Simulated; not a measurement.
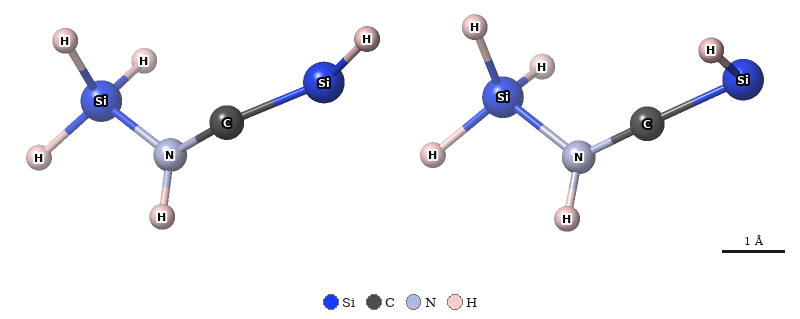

Two geometries of CH5NSi2, drawn at one scale. One is the start of a relaxation, the other its converged end. A ball-and-stick model, seen at a tilt.

Method: RKS revPBE/def2-SVP. (no spin polarisation; force threshold 0.015 eV/Å; at most 40 steps)

> Which one is relaxed?

The right one is the relaxed one. The run was meant to prepare an end point of a later path (torsion) calculation, from a guessed geometry; whether the relaxed structure still is that end point isn't judged here. After 16 accepted moves (17 points after the start) the energy has fallen by 0.749 eV. The largest force component goes from 1.8 to 0.01 eV/Å. The line search rejected the trial step at point 7 of the run, counted from 0. The largest move after the best rigid fit is that of an H atom, 0.94 Å. Largest moves by element: H 0.94 Å, C 0.53 Å, Si 0.35 Å, N 0.14 Å. Some distances before and after: H–Si 1.453 → 1.542 Å, N–Si 1.735 → 1.821 Å, C–N 1.354 → 1.312 Å, H–Si 1.467 → 1.505 Å. Bond angles that change, for instance: C–Si–H 130.1° → 88.4°, Si–C–N 141.7° → 170.1°, C–N–Si 126.9° → 121.3°. The run took 21 s on 1 thread of AMD EPYC 9R45 96-Core Processor (Zen 5) (shared host), peak memory 0.14 GiB.
